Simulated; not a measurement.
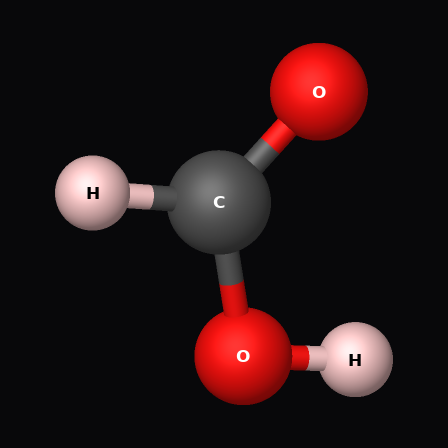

Figure made from data computed with an electronic-structure code.

Rendered structure (ball-and-stick style). Every bond is drawn as one stick, whatever its order.

What is the molecular formula?

CH2O2, 5 atoms: 1 carbon, 2 hydrogen and 2 oxygen.

How many sets of symmetry-equivalent atoms are there?

5: 1 H, 1 O, 1 C, 1 H, 1 O.

How many bonds of each kind are drawn?

2 C–O, 1 O–H, 1 C–H. Sticks follow a distance rule.

The PBE0-D4/def2-TZVP relaxation behind this (5 atoms in its input) took 4.9 s of wall time on 2 threads (processor not recorded). The program was a development build.
